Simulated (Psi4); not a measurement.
# Single-point calculation, with input and output: CN (charge +1)

- system: CN, charge +1
- method: CC3/cc-pVTZ, RHF (Psi4 1.11)

The geometry is that of the parent species in another charge or spin state. The geometry comes from this level: PBE0-D4/def2-TZVP.

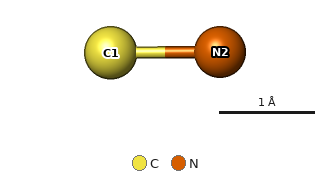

Figure 1. The structure as given in the input (ball-and-stick view, seen on its broad side; atoms are numbered from 1 in the order of the input). Bond lengths as drawn: C–N 1.16 Å.

## Summary

```tsv
quantity	value
outcome	converged
total energy	−92.064634 hartree
SCF energy	−91.641509 hartree
MP2 energy	−92.033423 hartree
correlation energy	−0.423125 hartree
basis functions	60
T1 diagnostic	0.076
HOMO of the SCF reference	−24.93 eV
LUMO of the SCF reference	−14.29 eV
hardware	1 thread of AMD EPYC (Zen 3), 32 GiB of memory available, shared host
wall time	43 s
peak memory	0.36 GiB
```

Further notes kept with the run: large T1.

## Input (job.json)
```
{
 "schema_name": "qcschema_input",
 "schema_version": 1,
 "molecule": {
  "schema_name": "qcschema_molecule",
  "schema_version": 2,
  "symbols": ["C", "N"],
  "geometry": [0.93654827, -0.30311207, 0.48225811, -0.93654827, 0.30311207, -0.48225811],
  "molecular_charge": 1,
  "molecular_multiplicity": 1,
  "fix_symmetry": "c1",
  "fix_com": true,
  "fix_orientation": true
 },
 "driver": "energy",
 "model": {
  "method": "cc3",
  "basis": "cc-pVTZ"
 },
 "keywords": {
  "puream": true,
  "e_convergence": 1e-09,
  "d_convergence": 1e-08,
  "scf_type": "pk",
  "num_frozen_docc": 2
 }
}
```

Command:
```bash
psi4 --qcschema job.json -n 1 --memory 1600MB
```

## Log
```
Psi4 1.11 release

   => Loading Basis Set <=

    Name: CC-PVTZ
    Role: ORBITAL
    Keyword: BASIS

         ---------------------------------------------------------
                                   SCF
                              RHF Reference
                        1 Threads,   1525 MiB Core
         ---------------------------------------------------------

  ==> Geometry <==

    Molecular point group: c1
    Full point group: C_inf_v

    Geometry (in Bohr), charge = 1, multiplicity = 1:

       Center              X                  Y                   Z               Mass
    ------------   -----------------  -----------------  -----------------  -----------------
         C            0.936548270000    -0.303112070000     0.482258110000    12.000000000000
         N           -0.936548270000     0.303112070000    -0.482258110000    14.003074004430

  Running in c1 symmetry.

  Rotational constants: A = ************  B =      1.92672  C =      1.92672 [cm^-1]
  Rotational constants: A = ************  B =  57761.74050  C =  57761.74050 [MHz]
  Nuclear repulsion =   19.157741520241903

  Charge       = 1
  Multiplicity = 1
  Electrons    = 12
  Nalpha       = 6
  Nbeta        = 6

  ==> Algorithm <==

  SCF Algorithm Type is PK.
  DIIS enabled.
  MOM disabled.
  Fractional occupation disabled.
  Guess Type is SAD.
  Energy threshold   = 1.00e-09
  Density threshold  = 1.00e-08
  Integral threshold = 1.00e-12

  ==> Primary Basis <==

  Basis Set: CC-PVTZ
    Blend: CC-PVTZ
    Number of shells: 20
    Number of basis functions: 60
    Number of Cartesian functions: 70
    Spherical Harmonics?: true
    Max angular momentum: 3

  ==> Integral Setup <==

  Using in-core PK algorithm.
   Calculation information:
      Number of atoms:                   2
      Number of AO shells:              20
      Number of primitives:             52
      Number of atomic orbitals:        70
      Number of basis functions:        60

      Integral cutoff                 1.00e-12
      Number of threads:                 1

  Performing in-core PK
  Using 3350730 doubles for integral storage.
  We computed 22155 shell quartets total.
  Whereas there are 22155 unique shell quartets.

  ==> DiskJK: Disk-Based J/K Matrices <==

    J tasked:                  Yes
    K tasked:                  Yes
    wK tasked:                  No
    Memory [MiB]:             1144
    Schwarz Cutoff:          1E-12

  Minimum eigenvalue in the overlap matrix is 1.8570940237E-03.
  Reciprocal condition number of the overlap matrix is 4.5188004422E-04.
    Using symmetric orthogonalization.

  ==> Pre-Iterations <==

  SCF Guess: Superposition of Atomic Densities via on-the-fly atomic UHF (no occupation information).

   -------------------------
    Irrep   Nso     Nmo
   -------------------------
     A         60      60
   -------------------------
    Total      60      60
   -------------------------

  ==> Iterations <==

                        Total Energy        Delta E     RMS |[F,P]|

   @RHF iter SAD:   -91.25291891487115   -9.12529e+01   0.00000e+00
   @RHF iter   1:   -91.48340855345523   -2.30490e-01   8.68615e-03 DIIS/ADIIS
   @RHF iter   2:   -91.22231591927080    2.61093e-01   1.63933e-02 DIIS/ADIIS
   @RHF iter   3:   -91.63855041591557   -4.16234e-01   9.44824e-04 DIIS/ADIIS
   @RHF iter   4:   -91.64132302658724   -2.77261e-03   2.52461e-04 DIIS/ADIIS
   @RHF iter   5:   -91.64149165491320   -1.68628e-04   5.71347e-05 DIIS
   @RHF iter   6:   -91.64150523179579   -1.35769e-05   1.21526e-05 DIIS
   @RHF iter   7:   -91.64150653637940   -1.30458e-06   8.83981e-06 DIIS
   @RHF iter   8:   -91.64150780426658   -1.26789e-06   6.77541e-06 DIIS
   @RHF iter   9:   -91.64150873744329   -9.33177e-07   1.67286e-06 DIIS
   @RHF iter  10:   -91.64150875151992   -1.40766e-08   1.15202e-07 DIIS
   @RHF iter  11:   -91.64150875160577   -8.58478e-11   8.34541e-09 DIIS
  Energy and wave function converged.

  ==> Post-Iterations <==

    Orbital Energies [Eh]
    ---------------------

    Doubly Occupied:

       1A    -16.092975     2A    -11.842690     3A     -1.660194
       4A     -0.984188     5A     -0.916270     6A     -0.916270

    Virtual:

       7A     -0.525264     8A     -0.196808     9A     -0.196808
      10A      0.021593    11A      0.124446    12A      0.136378
      13A      0.136378    14A      0.318614    15A      0.403108
      16A      0.403108    17A      0.471002    18A      0.471002
      19A      0.493657    20A      0.692604    21A      0.692604
      22A      0.771343    23A      1.059180    24A      1.059180
      25A      1.189087    26A      1.421016    27A      1.421016
      28A      1.681205    29A      1.908204    30A      1.908204
      31A      2.147152    32A      2.535567    33A      2.535567
      34A      2.640955    35A      2.640955    36A      2.692824
      37A      2.739779    38A      2.739779    39A      2.834264
      40A      2.834264    41A      2.906702    42A      2.906702
      43A      3.050173    44A      3.361306    45A      3.361306
      46A      3.910119    47A      3.924363    48A      3.924363
      49A      4.410237    50A      4.410237    51A      4.562988
      52A      4.562988    53A      4.835525    54A      4.835525
      55A      5.019466    56A      5.377914    57A      5.556156
      58A      5.556156    59A      6.078681    60A     12.870239

    Final Occupation by Irrep:
              A
    DOCC [     6 ]
    NA   [     6 ]
    NB   [     6 ]

  @RHF Final Energy:   -91.64150875160577

   => Energetics <=

    Nuclear Repulsion Energy =             19.1577415202419026
    One-Electron Energy =                -156.7733270582643854
    Two-Electron Energy =                  45.9740767864167168
    Total Energy =                        -91.6415087516057696

Computation Completed

Properties will be evaluated at   0.000000,   0.000000,   0.000000 [a0]

Properties computed using the SCF density matrix

 Multipole Moments:

 ------------------------------------------------------------------------------------
     Multipole            Electronic (a.u.)      Nuclear  (a.u.)        Total (a.u.)
 ------------------------------------------------------------------------------------

 L = 1.  Multiply by 2.5417464519 to convert [e a0] to [Debye]
 Dipole X            :          1.8409444           -0.9365483            0.9043961
 Dipole Y            :         -0.5958181            0.3031121           -0.2927061
 Dipole Z            :          0.9479601           -0.4822581            0.4657019
 Magnitude           :                                                    1.0585308

 ------------------------------------------------------------------------------------

	total time  =          2 seconds =       0.03 minutes
 MINTS: Wrapper to libmints.

   Calculation information:
      Number of threads:                 1
      Number of atoms:                   2
      Number of AO shells:              20
      Number of SO shells:              20
      Number of primitives:             52
      Number of atomic orbitals:        70
      Number of basis functions:        60

      Number of irreps:                  1
      Integral cutoff                 1.00e-12
      Number of functions per irrep: [  60 ]

 OEINTS: Overlap, kinetic, potential, dipole, and quadrupole integrals
         stored in file 35.

      Computing two-electron integrals...done
      Computed 1482203 non-zero two-electron integrals.
        Stored in file 33.

	Wfn Parameters:
	--------------------
	Wavefunction         = CC3
	Number of irreps     = 1
	Number of MOs        = 60
	Number of active MOs = 58
	AO-Basis             = NONE
	Semicanonical        = false
	Reference            = RHF
	Print Level          = 1

	IRREP	# MOs	# FZDC	# DOCC	# SOCC	# VIRT	# FZVR
	-----	-----	------	------	------	------	------
	 A	   60	    2	    4	    0	    54	    0
	Transforming integrals...
	IWL integrals will be deleted.
	(OO|OO)...
	Presorting SO-basis two-electron integrals.
	Sorting File: SO Ints (nn|nn) nbuckets = 1
	Constructing frozen core operators
	Starting first half-transformation.
	Sorting half-transformed integrals.
	First half integral transformation complete.
	Starting second half-transformation.
	Two-electron integral transformation complete.
	(OO|OV)...
	Starting second half-transformation.
	Two-electron integral transformation complete.
	(OO|VV)...
	Starting second half-transformation.
	Two-electron integral transformation complete.
	(OV|OO)...
	Starting first half-transformation.
	Sorting half-transformed integrals.
	First half integral transformation complete.
	Starting second half-transformation.
	Two-electron integral transformation complete.
	(OV|OV)...
	Starting second half-transformation.
	Two-electron integral transformation complete.
	(OV|VV)...
	Starting second half-transformation.
	Two-electron integral transformation complete.
	(VV|OO)...
	Starting first half-transformation.
	Sorting half-transformed integrals.
	First half integral transformation complete.
	Starting second half-transformation.
	Two-electron integral transformation complete.
	(VV|OV)...
	Starting second half-transformation.
	Two-electron integral transformation complete.
	(VV|VV)...
	Starting second half-transformation.
	Two-electron integral transformation complete.
	Frozen core energy     =    -87.12638959953159

	Size of irrep 0 of <ab|cd> integrals:      8.503 (MW) /     68.024 (MB)
	Total:                                     8.503 (MW) /     68.024 (MB)

	Size of irrep 0 of <ia|bc> integrals:      0.630 (MW) /      5.039 (MB)
	Total:                                     0.630 (MW) /      5.039 (MB)

	Size of irrep 0 of tijab amplitudes:       0.047 (MW) /      0.373 (MB)
	Total:                                     0.047 (MW) /      0.373 (MB)

	Nuclear Rep. energy          =     19.15774152024190
	SCF energy                   =    -91.64150875160577
	One-electron energy          =    -38.39187732875947
	Two-electron energy          =     14.71901665644358
	Reference energy             =    -91.64150875160557

	total time  =          2 seconds =       0.03 minutes
            **************************
            *                        *
            *        CCENERGY        *
            *                        *
            **************************

    Nuclear Rep. energy (wfn)     =   19.157741520241903
    SCF energy          (wfn)     =  -91.641508751605770
    Reference energy    (file100) =  -91.641508751605571

    Input parameters:
    -----------------
    Wave function   =     CC3
    Reference wfn   =     RHF
    Brueckner       =     No
    Memory (Mbytes) =     1600.0
    Maxiter         =     50
    R_Convergence   =     1.0e-07
    E_Convergence   =     1.0e-09
    Restart         =     Yes
    DIIS            =     Yes
    AO Basis        =     NONE
    ABCD            =     NEW
    Cache Level     =     2
    Cache Type      =     LOW
    Print Level     =     1
    Num. of threads =     1
    # Amps to Print =     10
    Print MP2 Amps? =     No
    Analyze T2 Amps =     No
    Print Pair Ener =     No
    Local CC        =     No
    T3 Ws incore    =     No
    SCS-MP2         =     False
    SCSN-MP2        =     False
    SCS-CCSD        =     False

MP2 correlation energy -0.3919143996706680
                Solving CC Amplitude Equations
                ------------------------------
  Iter             Energy              RMS        T1Diag      D1Diag    New D1Diag    D2Diag
  ----     ---------------------    ---------   ----------  ----------  ----------   --------
     0        -0.391914399670668    0.000e+00    0.000000    0.000000    0.000000    0.247295
     1        -0.373266040150158    1.133e-01    0.030723    0.079321    0.079321    0.270196
     2        -0.395721977657495    7.919e-02    0.035205    0.092563    0.092563    0.315451
     3        -0.417896219621419    5.517e-02    0.063728    0.172711    0.172711    0.413013
     4        -0.419906559625257    2.091e-02    0.070026    0.188941    0.188941    0.442660
     5        -0.422782047609928    1.161e-02    0.075156    0.203298    0.203298    0.465139
     6        -0.422447538612806    5.783e-03    0.075321    0.203636    0.203636    0.468916
     7        -0.423179247772036    3.281e-03    0.076386    0.206604    0.206604    0.475929
     8        -0.423078145350338    9.101e-04    0.076344    0.206474    0.206474    0.475621
     9        -0.423084344964717    2.778e-04    0.076408    0.206650    0.206650    0.475875
    10        -0.423122155448074    1.154e-04    0.076421    0.206679    0.206679    0.475958
    11        -0.423116720479191    4.712e-05    0.076404    0.206634    0.206634    0.475909
    12        -0.423123128548622    2.035e-05    0.076405    0.206637    0.206637    0.475936
    13        -0.423125472163344    6.573e-06    0.076405    0.206638    0.206638    0.475947
    14        -0.423125423724599    1.953e-06    0.076405    0.206637    0.206637    0.475947
    15        -0.423125438419583    8.245e-07    0.076404    0.206636    0.206636    0.475947
    16        -0.423125345714392    2.895e-07    0.076404    0.206636    0.206636    0.475947
    17        -0.423125371676940    8.265e-08    0.076404    0.206636    0.206636    0.475947
    18        -0.423125374453141    2.229e-08    0.076404    0.206636    0.206636    0.475947
    19        -0.423125374251348    9.376e-09    0.076404    0.206636    0.206636    0.475947
    20        -0.423125374335729    4.502e-09    0.076404    0.206636    0.206636    0.475947

    Iterations converged.

    Largest TIA Amplitudes:
              1   0         0.1880753749
              0   0         0.0712761533
              1  12         0.0340382637
              1   4         0.0289635480
              2   1        -0.0251629904
              3   2        -0.0251629904
              2  14        -0.0193458000
              3  13        -0.0193458000
              2   2         0.0189892351
              3   1        -0.0189892351

    Largest TIjAb Amplitudes:
      1   1   0   0        -0.3960546695
      1   2   0   1        -0.0878579418
      1   3   0   2        -0.0878579418
      2   1   1   0        -0.0878579418
      3   1   2   0        -0.0878579418
      2   2   1   1        -0.0747422269
      3   3   2   2        -0.0747422269
      1   2   1   0        -0.0712399551
      1   3   2   0        -0.0712399551
      2   1   0   1        -0.0712399551

    SCF energy       (wfn)                    =  -91.641508751605770
    Reference energy (file100)                =  -91.641508751605571

    Opposite-spin MP2 correlation energy      =   -0.293505838065396
    Same-spin MP2 correlation energy          =   -0.098408561605272
    Singles MP2 correlation energy            =   -0.000000000000000
    MP2 correlation energy                    =   -0.391914399670668
      * MP2 total energy                      =  -92.033423151276239
    CC3 correlation energy                    =   -0.423125374335729
      * CC3 total energy                      =  -92.064634125941296

    Psi4 run time: 0:00:40.68
```

## File result.json
```
{
 "driver": "energy",
 "model": {
  "method": "cc3",
  "basis": "cc-pVTZ"
 },
 "success": true,
 "return_result": -92.0646341259413,
 "properties": {
  "calcinfo_nbasis": 60,
  "calcinfo_nmo": 60,
  "calcinfo_nalpha": 6,
  "calcinfo_nbeta": 6,
  "calcinfo_natom": 2,
  "nuclear_repulsion_energy": 19.157741520241903,
  "return_energy": -92.0646341259413,
  "scf_one_electron_energy": -156.77332705826439,
  "scf_two_electron_energy": 45.97407678641672,
  "scf_dipole_moment": [0.9043960851606248, -0.29270607640209056, 0.465701940510602],
  "scf_total_energy": -91.64150875160577,
  "scf_iterations": 11,
  "mp2_same_spin_correlation_energy": -0.09840856160527184,
  "mp2_opposite_spin_correlation_energy": -0.29350583806539615,
  "mp2_singles_energy": -1.3034893659000954e-27,
  "mp2_doubles_energy": -0.391914399670668,
  "mp2_correlation_energy": -0.391914399670668,
  "mp2_total_energy": -92.03342315127624
 }
}
```

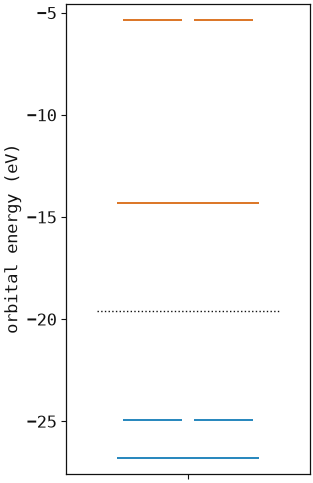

Figure 2. Orbital energies near the frontier (SCF reference); the dotted line parts filled from empty levels, and levels within 0.02 eV of each other stand side by side. Highest filled −24.93 eV, lowest empty −14.29 eV, 10.64 eV apart.
